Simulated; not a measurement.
# Molecular dynamics, with input and output: CH5AlF2 (part 1 of 3)

- system: CH5AlF2
- method: RKS B3LYP-D4/6-31G*

It belongs to a series of runs on one base structure; here: dynamics from the highest image of the converged band. Figures and captions count atoms from 1; the log counts them from 0 in places.

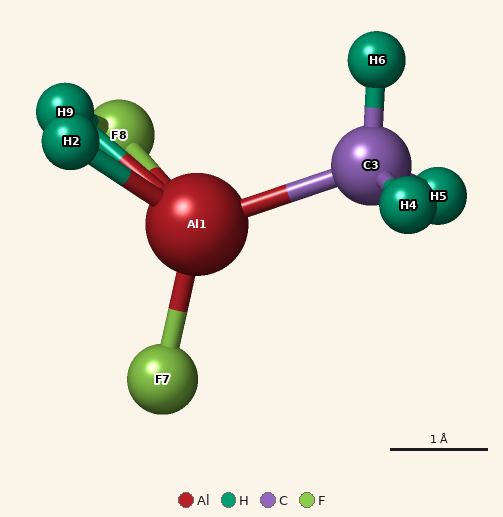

Fig. 1: The input geometry (ball-and-stick view, seen at a tilt; atoms are numbered from 1 in the order of the input). Sticks mark near contacts.

Input file
```yaml
crystal:
  periodic: [false, false, false]
  atoms:
    - { symbol: Al, position_ang: [0.068409, 0.16849, 0.032128] }
    - { symbol: H, position_ang: [0.083401, -0.057086, 1.703362] }
    - { symbol: C, position_ang: [1.711371, -0.033218, -0.983791] }
    - { symbol: H, position_ang: [1.86239, -1.076043, -1.289487] }
    - { symbol: H, position_ang: [1.693738, 0.570624, -1.899549] }
    - { symbol: H, position_ang: [2.590882, 0.268606, -0.402443] }
    - { symbol: F, position_ang: [-1.419107, -0.157447, -0.63017] }
    - { symbol: F, position_ang: [-0.091118, 1.945796, 0.824295] }
    - { symbol: H, position_ang: [-0.039767, 1.268378, 1.606858] }
basis:
  gaussian: { orbitals: "6-31G*" }
hamiltonian:
  xc: b3lyp
  dispersion: d4
md:
  timestep: 0.5
  n_steps: 200
  ensemble: nve
  temperature: 100.0
  initial_velocities: maxwell_boltzmann
  seed: 7057
```

Hardware: 1 thread of Arm Neoverse V1, 24 GiB of memory available, shared host.

Run as:
```bash
dft run input.yaml --threads 1 --pin off --max-ram 2048MiB --backend cpu --events-out ev --progress --plain --runs-dir out
```

What the program printed
```
Engine: dft, aarch64-unknown-linux-gnu
Functional definition: B3LYP
  parameter a0 = 0.2
  parameter ax = 0.72
  parameter ac = 0.81
  exchange = (1 - a0 - ax)*slater_x + ax*b88_x + a0*exact_x
  correlation = (1 - ac)*vwn_rpa_c + ac*lyp_c
774 factors; integrals over basis functions are off by at most 4.3e-4 eV
mean field evaluation 1: about -13144.4512 eV, gradient 6.0e1 eV
mean field evaluation 2: about -13137.9217 eV, gradient 8.4e1 eV
mean field evaluation 4: about -13151.4519 eV, gradient 3.2e0 eV
mean field evaluation 8: about -13151.4828 eV, gradient 1.7e-1 eV
mean field -13151.48285247 eV, -483.3080804330 hartree, gradient 1.5e-5 eV, S^2 0.000000; 0 other end points of the search recorded, 0 dependent functions left out
the calculation of the forces begins
reference -13151.48311285 eV, -483.3080900017 hartree; 21, 21 occupied and 53, 53 virtual orbitals, 774 factors
md step     0: t =     0.00 fs  T =   100.0 K  F+E_penalty+E_count = -13151.67622590 eV  E_kin = 0.090482 eV  conserved = -13151.58574390 eV  (24 SCF iters)
these checks for a lower state are left out or cut short: starts, cluster_reference, orbital_swaps, neighbouring_geometries, increment
774 factors; integrals over basis functions are off by at most 4.3e-4 eV
mean field evaluation 16: about -13151.4701 eV, gradient 4.8e-1 eV
mean field -13151.48008796 eV, -483.3079788391 hartree, gradient 1.7e-5 eV, S^2 0.000000; 0 other end points of the search recorded, 0 dependent functions left out
the calculation of the forces begins
reference -13151.48034852 eV, -483.3079884146 hartree; 21, 21 occupied and 53, 53 virtual orbitals, 774 factors
md step     1: t =     0.50 fs  T =    97.1 K  F+E_penalty+E_count = -13151.67353018 eV  E_kin = 0.087851 eV  conserved = -13151.58567950 eV  (22 SCF iters)
[... from here on the SCF iterations and repeated set-up lines of each step are left out, up to the last step ...]
md step     2: t =     1.00 fs  T =    89.2 K  F+E_penalty+E_count = -13151.66623501 eV  E_kin = 0.080691 eV  conserved = -13151.58554449 eV  (22 SCF iters)
md step     3: t =     1.50 fs  T =    78.5 K  F+E_penalty+E_count = -13151.65640789 eV  E_kin = 0.071024 eV  conserved = -13151.58538385 eV  (22 SCF iters)
md step     4: t =     2.00 fs  T =    67.8 K  F+E_penalty+E_count = -13151.64655292 eV  E_kin = 0.061312 eV  conserved = -13151.58524107 eV  (22 SCF iters)
md step     5: t =     2.50 fs  T =    59.4 K  F+E_penalty+E_count = -13151.63891612 eV  E_kin = 0.053767 eV  conserved = -13151.58514953 eV  (21 SCF iters)
md step     6: t =     3.00 fs  T =    55.1 K  F+E_penalty+E_count = -13151.63494498 eV  E_kin = 0.049817 eV  conserved = -13151.58512815 eV  (21 SCF iters)
md step     7: t =     3.50 fs  T =    55.0 K  F+E_penalty+E_count = -13151.63497926 eV  E_kin = 0.049799 eV  conserved = -13151.58518002 eV  (21 SCF iters)
md step     8: t =     4.00 fs  T =    58.5 K  F+E_penalty+E_count = -13151.63820039 eV  E_kin = 0.052908 eV  conserved = -13151.58529235 eV  (21 SCF iters)
md step     9: t =     4.50 fs  T =    63.4 K  F+E_penalty+E_count = -13151.64284214 eV  E_kin = 0.057405 eV  conserved = -13151.58543719 eV  (22 SCF iters)
md step    10: t =     5.00 fs  T =    67.5 K  F+E_penalty+E_count = -13151.64664623 eV  E_kin = 0.061072 eV  conserved = -13151.58557427 eV  (22 SCF iters)
md step    11: t =     5.50 fs  T =    68.4 K  F+E_penalty+E_count = -13151.64750748 eV  E_kin = 0.061849 eV  conserved = -13151.58565849 eV  (22 SCF iters)
md step    12: t =     6.00 fs  T =    64.7 K  F+E_penalty+E_count = -13151.64418220 eV  E_kin = 0.058530 eV  conserved = -13151.58565265 eV  (21 SCF iters)
md step    13: t =     6.50 fs  T =    56.7 K  F+E_penalty+E_count = -13151.63684923 eV  E_kin = 0.051304 eV  conserved = -13151.58554534 eV  (22 SCF iters)
md step    14: t =     7.00 fs  T =    46.3 K  F+E_penalty+E_count = -13151.62725989 eV  E_kin = 0.041896 eV  conserved = -13151.58536392 eV  (22 SCF iters)
md step    15: t =     7.50 fs  T =    36.6 K  F+E_penalty+E_count = -13151.61828718 eV  E_kin = 0.033114 eV  conserved = -13151.58517288 eV  (23 SCF iters)
md step    16: t =     8.00 fs  T =    30.8 K  F+E_penalty+E_count = -13151.61291843 eV  E_kin = 0.027868 eV  conserved = -13151.58505022 eV  (21 SCF iters)
md step    17: t =     8.50 fs  T =    31.0 K  F+E_penalty+E_count = -13151.61305837 eV  E_kin = 0.028008 eV  conserved = -13151.58505033 eV  (21 SCF iters)
md step    18: t =     9.00 fs  T =    37.1 K  F+E_penalty+E_count = -13151.61870450 eV  E_kin = 0.033530 eV  conserved = -13151.58517445 eV  (21 SCF iters)
md step    19: t =     9.50 fs  T =    47.0 K  F+E_penalty+E_count = -13151.62792913 eV  E_kin = 0.042559 eV  conserved = -13151.58536967 eV  (22 SCF iters)
md step    20: t =    10.00 fs  T =    57.6 K  F+E_penalty+E_count = -13151.63768022 eV  E_kin = 0.052122 eV  conserved = -13151.58555781 eV  (22 SCF iters)
md step    21: t =    10.50 fs  T =    65.5 K  F+E_penalty+E_count = -13151.64497984 eV  E_kin = 0.059307 eV  conserved = -13151.58567292 eV  (22 SCF iters)
md step    22: t =    11.00 fs  T =    68.8 K  F+E_penalty+E_count = -13151.64795441 eV  E_kin = 0.062269 eV  conserved = -13151.58568565 eV  (25 SCF iters)
md step    23: t =    11.50 fs  T =    67.1 K  F+E_penalty+E_count = -13151.64631506 eV  E_kin = 0.060709 eV  conserved = -13151.58560610 eV  (22 SCF iters)
md step    24: t =    12.00 fs  T =    61.6 K  F+E_penalty+E_count = -13151.64122960 eV  E_kin = 0.055759 eV  conserved = -13151.58547066 eV  (22 SCF iters)
md step    25: t =    12.50 fs  T =    54.7 K  F+E_penalty+E_count = -13151.63477397 eV  E_kin = 0.049450 eV  conserved = -13151.58532433 eV  (22 SCF iters)
md step    26: t =    13.00 fs  T =    48.7 K  F+E_penalty+E_count = -13151.62922855 eV  E_kin = 0.044022 eV  conserved = -13151.58520703 eV  (22 SCF iters)
md step    27: t =    13.50 fs  T =    45.6 K  F+E_penalty+E_count = -13151.62643719 eV  E_kin = 0.041291 eV  conserved = -13151.58514647 eV  (22 SCF iters)
md step    28: t =    14.00 fs  T =    46.6 K  F+E_penalty+E_count = -13151.62735489 eV  E_kin = 0.042199 eV  conserved = -13151.58515569 eV  (22 SCF iters)
md step    29: t =    14.50 fs  T =    51.5 K  F+E_penalty+E_count = -13151.63183459 eV  E_kin = 0.046602 eV  conserved = -13151.58523224 eV  (22 SCF iters)
md step    30: t =    15.00 fs  T =    58.9 K  F+E_penalty+E_count = -13151.63866519 eV  E_kin = 0.053306 eV  conserved = -13151.58535911 eV  (22 SCF iters)
md step    31: t =    15.50 fs  T =    66.7 K  F+E_penalty+E_count = -13151.64585186 eV  E_kin = 0.060346 eV  conserved = -13151.58550553 eV  (22 SCF iters)
md step    32: t =    16.00 fs  T =    72.4 K  F+E_penalty+E_count = -13151.65111531 eV  E_kin = 0.065485 eV  conserved = -13151.58563072 eV  (22 SCF iters)
md step    33: t =    16.50 fs  T =    73.9 K  F+E_penalty+E_count = -13151.65254233 eV  E_kin = 0.066850 eV  conserved = -13151.58569194 eV  (22 SCF iters)
md step    34: t =    17.00 fs  T =    70.3 K  F+E_penalty+E_count = -13151.64924897 eV  E_kin = 0.063590 eV  conserved = -13151.58565894 eV  (22 SCF iters)
md step    35: t =    17.50 fs  T =    62.2 K  F+E_penalty+E_count = -13151.64183307 eV  E_kin = 0.056303 eV  conserved = -13151.58553014 eV  (22 SCF iters)
md step    36: t =    18.00 fs  T =    52.0 K  F+E_penalty+E_count = -13151.63236975 eV  E_kin = 0.047027 eV  conserved = -13151.58534281 eV  (22 SCF iters)
md step    37: t =    18.50 fs  T =    42.7 K  F+E_penalty+E_count = -13151.62381125 eV  E_kin = 0.038645 eV  conserved = -13151.58516589 eV  (22 SCF iters)
md step    38: t =    19.00 fs  T =    37.4 K  F+E_penalty+E_count = -13151.61891684 eV  E_kin = 0.033845 eV  conserved = -13151.58507222 eV  (21 SCF iters)
md step    39: t =    19.50 fs  T =    37.6 K  F+E_penalty+E_count = -13151.61914095 eV  E_kin = 0.034039 eV  conserved = -13151.58510194 eV  (21 SCF iters)
md step    40: t =    20.00 fs  T =    42.9 K  F+E_penalty+E_count = -13151.62402487 eV  E_kin = 0.038784 eV  conserved = -13151.58524038 eV  (21 SCF iters)
md step    41: t =    20.50 fs  T =    50.8 K  F+E_penalty+E_count = -13151.63141893 eV  E_kin = 0.045993 eV  conserved = -13151.58542621 eV  (22 SCF iters)
md step    42: t =    21.00 fs  T =    58.4 K  F+E_penalty+E_count = -13151.63841540 eV  E_kin = 0.052832 eV  conserved = -13151.58558387 eV  (23 SCF iters)
md step    43: t =    21.50 fs  T =    62.8 K  F+E_penalty+E_count = -13151.64250884 eV  E_kin = 0.056850 eV  conserved = -13151.58565876 eV  (22 SCF iters)
md step    44: t =    22.00 fs  T =    62.8 K  F+E_penalty+E_count = -13151.64245429 eV  E_kin = 0.056819 eV  conserved = -13151.58563517 eV  (22 SCF iters)
md step    45: t =    22.50 fs  T =    58.6 K  F+E_penalty+E_count = -13151.63853854 eV  E_kin = 0.053006 eV  conserved = -13151.58553292 eV  (24 SCF iters)
md step    46: t =    23.00 fs  T =    51.8 K  F+E_penalty+E_count = -13151.63229685 eV  E_kin = 0.046905 eV  conserved = -13151.58539220 eV  (22 SCF iters)
md step    47: t =    23.50 fs  T =    44.9 K  F+E_penalty+E_count = -13151.62590151 eV  E_kin = 0.040646 eV  conserved = -13151.58525594 eV  (23 SCF iters)
md step    48: t =    24.00 fs  T =    40.1 K  F+E_penalty+E_count = -13151.62148432 eV  E_kin = 0.036325 eV  conserved = -13151.58515892 eV  (21 SCF iters)
md step    49: t =    24.50 fs  T =    39.2 K  F+E_penalty+E_count = -13151.62057655 eV  E_kin = 0.035454 eV  conserved = -13151.58512233 eV  (22 SCF iters)
md step    50: t =    25.00 fs  T =    42.7 K  F+E_penalty+E_count = -13151.62375910 eV  E_kin = 0.038606 eV  conserved = -13151.58515330 eV  (22 SCF iters)
md step    51: t =    25.50 fs  T =    50.1 K  F+E_penalty+E_count = -13151.63054485 eV  E_kin = 0.045300 eV  conserved = -13151.58524490 eV  (22 SCF iters)
md step    52: t =    26.00 fs  T =    59.8 K  F+E_penalty+E_count = -13151.63949029 eV  E_kin = 0.054113 eV  conserved = -13151.58537727 eV  (22 SCF iters)
md step    53: t =    26.50 fs  T =    69.6 K  F+E_penalty+E_count = -13151.64852049 eV  E_kin = 0.063002 eV  conserved = -13151.58551892 eV  (22 SCF iters)
md step    54: t =    27.00 fs  T =    77.2 K  F+E_penalty+E_count = -13151.65543895 eV  E_kin = 0.069808 eV  conserved = -13151.58563074 eV  (22 SCF iters)
md step    55: t =    27.50 fs  T =    80.5 K  F+E_penalty+E_count = -13151.65854928 eV  E_kin = 0.072875 eV  conserved = -13151.58567442 eV  (22 SCF iters)
md step    56: t =    28.00 fs  T =    79.2 K  F+E_penalty+E_count = -13151.65724399 eV  E_kin = 0.071617 eV  conserved = -13151.58562711 eV  (22 SCF iters)
md step    57: t =    28.50 fs  T =    73.9 K  F+E_penalty+E_count = -13151.65234035 eV  E_kin = 0.066845 eV  conserved = -13151.58549549 eV  (22 SCF iters)
md step    58: t =    29.00 fs  T =    67.0 K  F+E_penalty+E_count = -13151.64594756 eV  E_kin = 0.060625 eV  conserved = -13151.58532258 eV  (22 SCF iters)
md step    59: t =    29.50 fs  T =    61.5 K  F+E_penalty+E_count = -13151.64078375 eV  E_kin = 0.055608 eV  conserved = -13151.58517588 eV  (23 SCF iters)
md step    60: t =    30.00 fs  T =    59.7 K  F+E_penalty+E_count = -13151.63913319 eV  E_kin = 0.054015 eV  conserved = -13151.58511821 eV  (23 SCF iters)
md step    61: t =    30.50 fs  T =    62.7 K  F+E_penalty+E_count = -13151.64188951 eV  E_kin = 0.056714 eV  conserved = -13151.58517517 eV  (22 SCF iters)
md step    62: t =    31.00 fs  T =    69.5 K  F+E_penalty+E_count = -13151.64816806 eV  E_kin = 0.062847 eV  conserved = -13151.58532097 eV  (21 SCF iters)
md step    63: t =    31.50 fs  T =    77.6 K  F+E_penalty+E_count = -13151.65569706 eV  E_kin = 0.070204 eV  conserved = -13151.58549260 eV  (22 SCF iters)
md step    64: t =    32.00 fs  T =    84.2 K  F+E_penalty+E_count = -13151.66177638 eV  E_kin = 0.076154 eV  conserved = -13151.58562282 eV  (22 SCF iters)
md step    65: t =    32.50 fs  T =    86.9 K  F+E_penalty+E_count = -13151.66431574 eV  E_kin = 0.078646 eV  conserved = -13151.58566954 eV  (22 SCF iters)
md step    66: t =    33.00 fs  T =    85.0 K  F+E_penalty+E_count = -13151.66250339 eV  E_kin = 0.076876 eV  conserved = -13151.58562726 eV  (22 SCF iters)
md step    67: t =    33.50 fs  T =    78.9 K  F+E_penalty+E_count = -13151.65691935 eV  E_kin = 0.071399 eV  conserved = -13151.58551986 eV  (25 SCF iters)
md step    68: t =    34.00 fs  T =    70.5 K  F+E_penalty+E_count = -13151.64918556 eV  E_kin = 0.063800 eV  conserved = -13151.58538538 eV  (22 SCF iters)
md step    69: t =    34.50 fs  T =    62.0 K  F+E_penalty+E_count = -13151.64138286 eV  E_kin = 0.056122 eV  conserved = -13151.58526109 eV  (22 SCF iters)
md step    70: t =    35.00 fs  T =    55.6 K  F+E_penalty+E_count = -13151.63545948 eV  E_kin = 0.050284 eV  conserved = -13151.58517532 eV  (22 SCF iters)
md step    71: t =    35.50 fs  T =    52.6 K  F+E_penalty+E_count = -13151.63276949 eV  E_kin = 0.047625 eV  conserved = -13151.58514484 eV  (22 SCF iters)
md step    72: t =    36.00 fs  T =    53.7 K  F+E_penalty+E_count = -13151.63379694 eV  E_kin = 0.048622 eV  conserved = -13151.58517449 eV  (21 SCF iters)
md step    73: t =    36.50 fs  T =    58.4 K  F+E_penalty+E_count = -13151.63807499 eV  E_kin = 0.052818 eV  conserved = -13151.58525742 eV  (22 SCF iters)
md step    74: t =    37.00 fs  T =    65.1 K  F+E_penalty+E_count = -13151.64429767 eV  E_kin = 0.058922 eV  conserved = -13151.58537545 eV  (22 SCF iters)
md step    75: t =    37.50 fs  T =    72.0 K  F+E_penalty+E_count = -13151.65061954 eV  E_kin = 0.065120 eV  conserved = -13151.58549961 eV  (22 SCF iters)
md step    76: t =    38.00 fs  T =    76.8 K  F+E_penalty+E_count = -13151.65512567 eV  E_kin = 0.069532 eV  conserved = -13151.58559343 eV  (22 SCF iters)
md step    77: t =    38.50 fs  T =    78.2 K  F+E_penalty+E_count = -13151.65640587 eV  E_kin = 0.070783 eV  conserved = -13151.58562252 eV  (21 SCF iters)
md step    78: t =    39.00 fs  T =    75.7 K  F+E_penalty+E_count = -13151.65408593 eV  E_kin = 0.068519 eV  conserved = -13151.58556722 eV  (22 SCF iters)
md step    79: t =    39.50 fs  T =    70.4 K  F+E_penalty+E_count = -13151.64910652 eV  E_kin = 0.063669 eV  conserved = -13151.58543746 eV  (22 SCF iters)
md step    80: t =    40.00 fs  T =    64.4 K  F+E_penalty+E_count = -13151.64354343 eV  E_kin = 0.058266 eV  conserved = -13151.58527697 eV  (22 SCF iters)
md step    81: t =    40.50 fs  T =    60.5 K  F+E_penalty+E_count = -13151.63991751 eV  E_kin = 0.054768 eV  conserved = -13151.58514988 eV  (22 SCF iters)
md step    82: t =    41.00 fs  T =    60.9 K  F+E_penalty+E_count = -13151.64020653 eV  E_kin = 0.055095 eV  conserved = -13151.58511199 eV  (22 SCF iters)
md step    83: t =    41.50 fs  T =    66.1 K  F+E_penalty+E_count = -13151.64499712 eV  E_kin = 0.059816 eV  conserved = -13151.58518121 eV  (22 SCF iters)
md step    84: t =    42.00 fs  T =    75.0 K  F+E_penalty+E_count = -13151.65321460 eV  E_kin = 0.067887 eV  conserved = -13151.58532758 eV  (22 SCF iters)
md step    85: t =    42.50 fs  T =    85.2 K  F+E_penalty+E_count = -13151.66257717 eV  E_kin = 0.077087 eV  conserved = -13151.58548993 eV  (22 SCF iters)
md step    86: t =    43.00 fs  T =    93.9 K  F+E_penalty+E_count = -13151.67052739 eV  E_kin = 0.084920 eV  conserved = -13151.58560757 eV  (22 SCF iters)
md step    87: t =    43.50 fs  T =    98.9 K  F+E_penalty+E_count = -13151.67517037 eV  E_kin = 0.089524 eV  conserved = -13151.58564614 eV  (22 SCF iters)
md step    88: t =    44.00 fs  T =    99.7 K  F+E_penalty+E_count = -13151.67582512 eV  E_kin = 0.090220 eV  conserved = -13151.58560492 eV  (22 SCF iters)
md step    89: t =    44.50 fs  T =    96.8 K  F+E_penalty+E_count = -13151.67306181 eV  E_kin = 0.087554 eV  conserved = -13151.58550809 eV  (22 SCF iters)
md step    90: t =    45.00 fs  T =    91.7 K  F+E_penalty+E_count = -13151.66834457 eV  E_kin = 0.082954 eV  conserved = -13151.58539023 eV  (24 SCF iters)
md step    91: t =    45.50 fs  T =    86.4 K  F+E_penalty+E_count = -13151.66350010 eV  E_kin = 0.078217 eV  conserved = -13151.58528339 eV  (22 SCF iters)
md step    92: t =    46.00 fs  T =    82.9 K  F+E_penalty+E_count = -13151.66020426 eV  E_kin = 0.074993 eV  conserved = -13151.58521150 eV  (23 SCF iters)
md step    93: t =    46.50 fs  T =    82.2 K  F+E_penalty+E_count = -13151.65958808 eV  E_kin = 0.074399 eV  conserved = -13151.58518937 eV  (22 SCF iters)
md step    94: t =    47.00 fs  T =    84.8 K  F+E_penalty+E_count = -13151.66199512 eV  E_kin = 0.076773 eV  conserved = -13151.58522205 eV  (22 SCF iters)
md step    95: t =    47.50 fs  T =    90.2 K  F+E_penalty+E_count = -13151.66689975 eV  E_kin = 0.081595 eV  conserved = -13151.58530436 eV  (22 SCF iters)
md step    96: t =    48.00 fs  T =    96.8 K  F+E_penalty+E_count = -13151.67299824 eV  E_kin = 0.087579 eV  conserved = -13151.58541912 eV  (22 SCF iters)
md step    97: t =    48.50 fs  T =   102.7 K  F+E_penalty+E_count = -13151.67849315 eV  E_kin = 0.092956 eV  conserved = -13151.58553734 eV  (22 SCF iters)
md step    98: t =    49.00 fs  T =   106.0 K  F+E_penalty+E_count = -13151.68156302 eV  E_kin = 0.095941 eV  conserved = -13151.58562194 eV  (22 SCF iters)
md step    99: t =    49.50 fs  T =   105.3 K  F+E_penalty+E_count = -13151.68094281 eV  E_kin = 0.095304 eV  conserved = -13151.58563863 eV  (23 SCF iters)
md step   100: t =    50.00 fs  T =   100.4 K  F+E_penalty+E_count = -13151.67644368 eV  E_kin = 0.090872 eV  conserved = -13151.58557158 eV  (23 SCF iters)
md step   101: t =    50.50 fs  T =    92.5 K  F+E_penalty+E_count = -13151.66917725 eV  E_kin = 0.083741 eV  conserved = -13151.58543625 eV  (22 SCF iters)
md step   102: t =    51.00 fs  T =    84.0 K  F+E_penalty+E_count = -13151.66129479 eV  E_kin = 0.076014 eV  conserved = -13151.58528032 eV  (22 SCF iters)
md step   103: t =    51.50 fs  T =    77.4 K  F+E_penalty+E_count = -13151.65524041 eV  E_kin = 0.070074 eV  conserved = -13151.58516666 eV  (22 SCF iters)
md step   104: t =    52.00 fs  T =    74.8 K  F+E_penalty+E_count = -13151.65278663 eV  E_kin = 0.067644 eV  conserved = -13151.58514311 eV  (22 SCF iters)
```

Cost: the B3LYP-D4/6-31G* dynamics run behind this (9 atoms in its input) took 9.1 min of wall time on one thread of Arm Neoverse V1. The machine was shared, and the program was a development build.
